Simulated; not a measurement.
# Where Rb sits on Co(0001)

Rb atoms on one face of a Co(0001) slab of four planes, one for every four atoms of the outermost plane. The atoms were relaxed with PBE. Deeper planes are drawn paler.

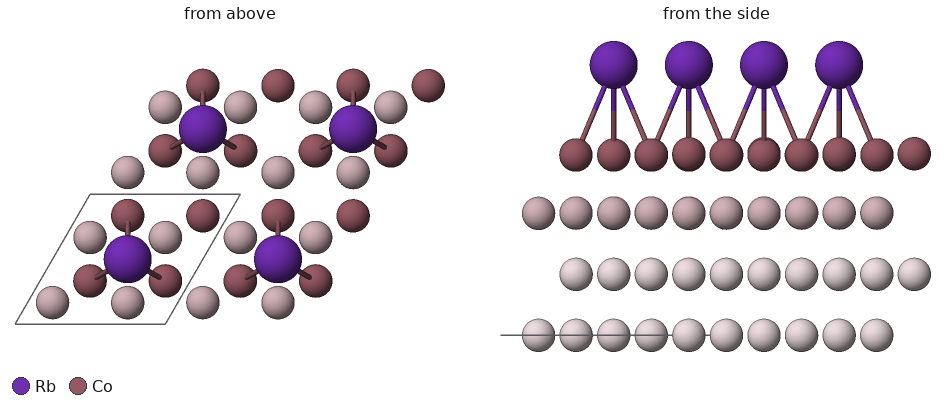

Each Rb sits in a hollow between three atoms, 3.00 Å above the outermost plane of Co, with Rb–Co distances of 3.34 Å. No atom of the second plane lies below it, which makes it the fcc hollow. Whether another site would be lower in energy isn't told by this run.

The run (relaxation of atoms and DOS, PBE, spin-polarised, RbCo16, 17 atoms, k-mesh 7×7×1, cutoff 420 eV) took 7.7 min on 4 threads of Arm Neoverse V2, shared host.
